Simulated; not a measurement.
# How the atoms sit in ZnCdSeS

ZnCdSeS (space group P3m1, No. 156), a = 4.029 Å and c = 13.367 Å. This is the relaxed structure, by PBEsol.

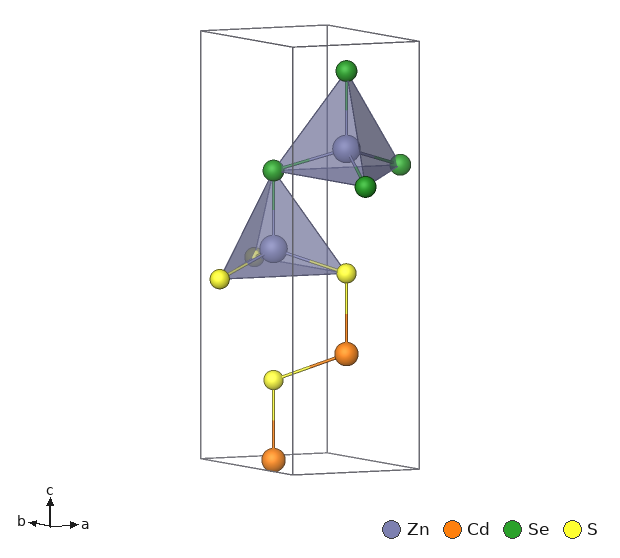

The Zn atoms sit inside the shaded polyhedra. Thin lines mark the conventional cell. Atoms beyond the cell are drawn where they complete the neighbours of those inside.

Of the 2 Zn atoms in the cell, 1 has three S and one Se neighbours, 2.42–2.45 Å away, at the corners of a tetrahedron. The other 1 has four Se neighbours, 2.43–2.46 Å away, at the corners of a tetrahedron. Of the 2 Cd atoms in the cell, 1 has three Se and one S neighbours, 2.50–2.58 Å away, at the corners of a distorted tetrahedron. The other 1 has four S neighbours, 2.50–2.52 Å away, at the corners of a tetrahedron. The bonds link all atoms into one three-dimensional net.

The conventional cell holds 2 formula units in 188.0 Å³, which makes a density of 5.10 g/cm³. This arrangement was built for the calculation; it isn't taken from a measured crystal.

Measured cost: 11 s on 4 threads of AMD EPYC 9R14 (Zen 4), shared host (cell relaxation, PBEsol, ZnCdSeS, 8 atoms, k-mesh 6×6×2, cutoff 420 eV).
